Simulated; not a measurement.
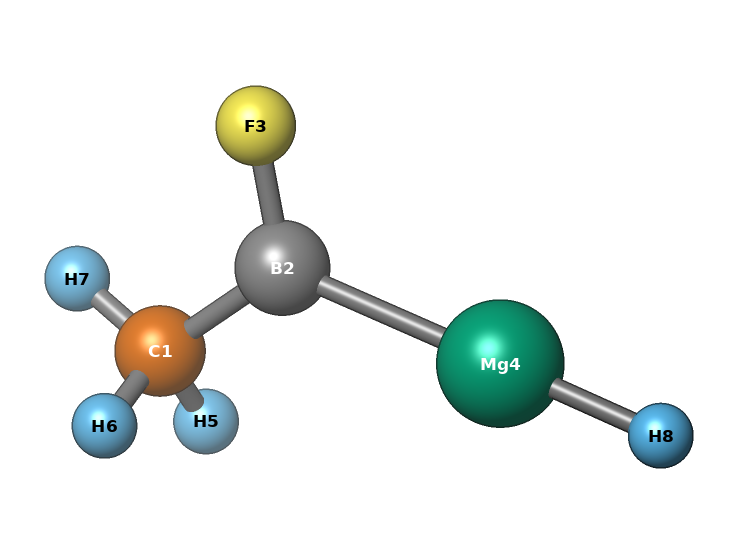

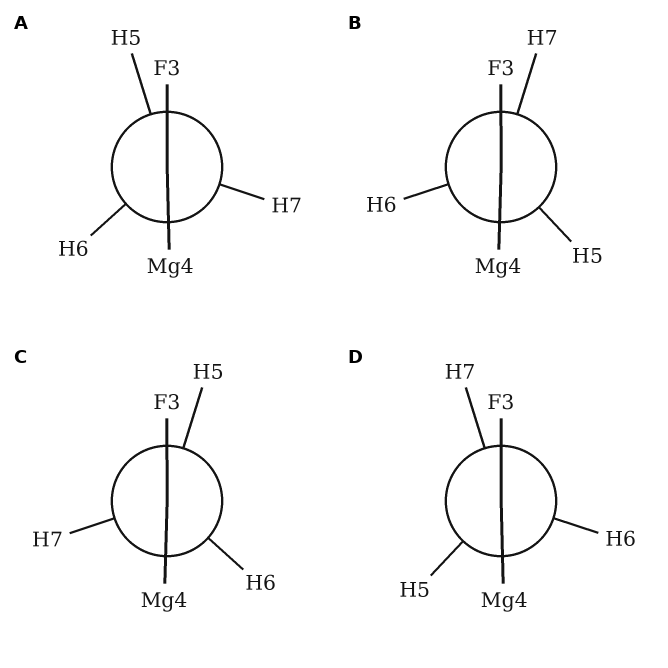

Distant atoms are faded towards the background colour. Bonds that would overlap in a projection are set slightly apart. The geometry was computed by an optimisation with PBE0-D4/def2-TZVP. No frequency run is at hand to confirm it as a minimum.

Which Newman projection shows the view along B2–C1, with B2 in front?

Answer. B. The torsion angle Mg4–B2–C1–H5 is −45°, synclinal (gauche).

A run of the PBE0-D4/def2-TZVP calculation behind this (8 atoms in its input) needed 51 s (wall time) on 2 threads of Arm Neoverse V1. The host was shared with other jobs. The program was a development build.
